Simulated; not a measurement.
# Where the states of amorphous As₂Se₃ lie

Amorphous As₂Se₃. The cell has 100 atoms. It was melted and quenched with a machine-learned potential, then relaxed with the functional used here. Calculated with the LDA functional (a plane-wave cutoff of 420 eV and the Γ point alone). The curves show what each element contributes.

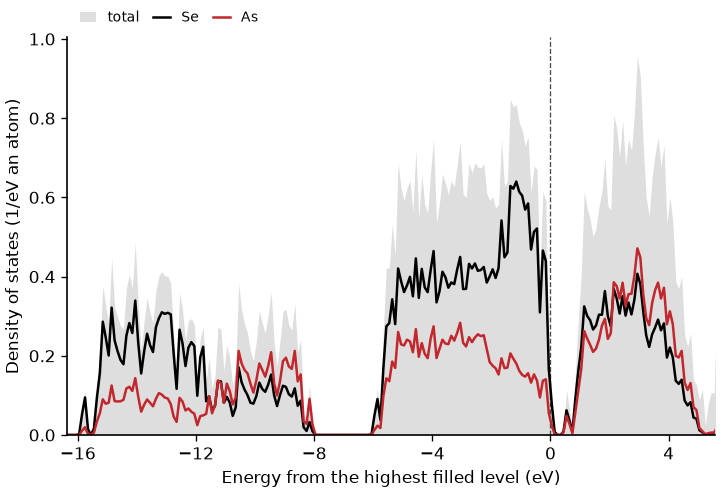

The gap between the highest filled and the lowest empty level is 0.6 eV. Only the Γ point was run; other k-points may narrow this a little. The uppermost 1.5 eV of filled states are mostly Se p (about 75 %), then As p (20 %). In the first eV above the gap, Se p has the largest share (about 50 %). The coloured curves come from projections on atomic orbitals, which miss part of the empty states. Gaps from LDA are as a rule too small. This cell is one sample of the disorder; single levels at the edges of the gap, and with them its width, differ from sample to sample.

Cost of the run (SCF and DOS, LDA, As2Se3, 100 atoms, k-mesh 1×1×1, cutoff 420 eV): 82 s of wall time on 8 threads of Arm Neoverse V2, shared host.
